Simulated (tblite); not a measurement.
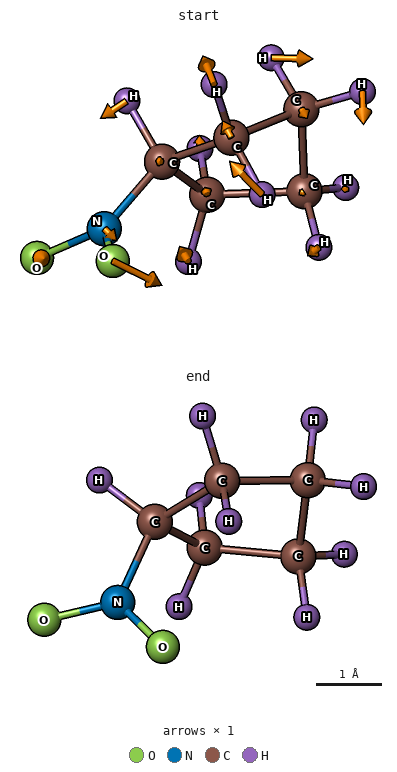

The structure of C5H9NO2 before (top) and after (bottom) a relaxation, at one scale. The orange arrows give the displacements, at their true length.

A ball-and-stick model, seen from a free direction.

Theory: tblite, GFN2-xTB geometry optimisation, gas phase. 

**Describe what moved and what it gained.**

An O atom moves most after the best rigid fit: 0.94 Å. Largest moves by element: O 0.94 Å, H 0.79 Å, C 0.33 Å, N 0.29 Å. Near-neighbour distances that change, for instance: N–O 1.412 → 1.209 Å, C–N 1.428 → 1.482 Å, N–O 1.258 → 1.206 Å, C–C 1.484 → 1.533 Å. Among the angles between lasting bonds that change: C–C–H 102.5° → 109.6°, C–C–C 99.0° → 106.0°, N–C–H 112.5° → 105.7°. Among other motions, torsion angles change about C–C by about 35°, C–N by about 35°, C–C by about 30°. The energy falls by 1.630 eV in 104 geometry steps.
